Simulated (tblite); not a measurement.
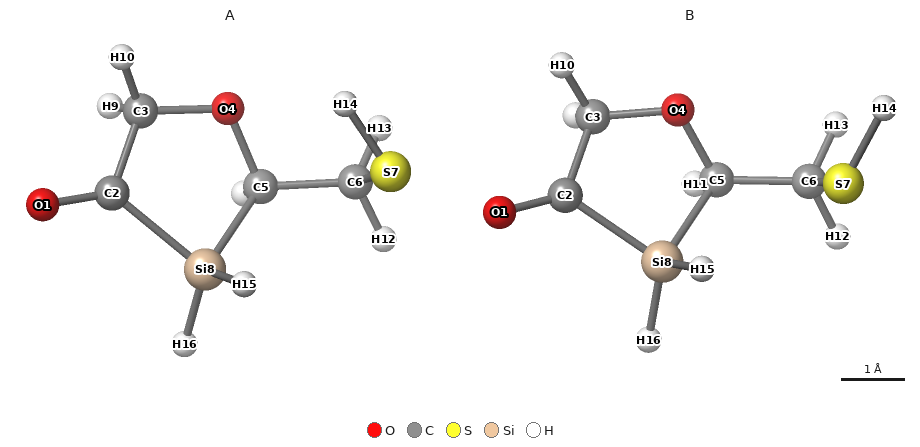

Two geometries of C4H8O2SSi, drawn at one scale. One is the start of a relaxation, the other its converged end. A ball-and-stick model, seen at a tilt.

Level of theory: GFN2-xTB geometry optimisation, gas phase in tblite. 

Question: Which of the two is the end point?

Answer: Structure A is the relaxed one. After 93 geometry steps the energy has fallen by 67.2 kJ/mol. The largest move after the best rigid fit is that of H14, 1.27 Å. By element the largest moves are H 1.27 Å, S 0.23 Å, C 0.21 Å, O 0.20 Å, Si 0.13 Å. Some distances before and after: S7–Si8 3.256 → 3.430 Å, S7–H14 1.404 → 1.329 Å, C2–Si8 1.880 → 1.929 Å, C3–H10 1.128 → 1.092 Å. Among the angles between lasting bonds that change: C6–S7–H14 109.6° → 94.6°, C2–C3–H10 103.5° → 111.7°, O4–C5–Si8 96.7° → 104.1°. Among other motions, torsion angles change about C6–S7 by about 60°. The run took 0.63 s on 1 thread of Arm Neoverse V2, on a shared host.
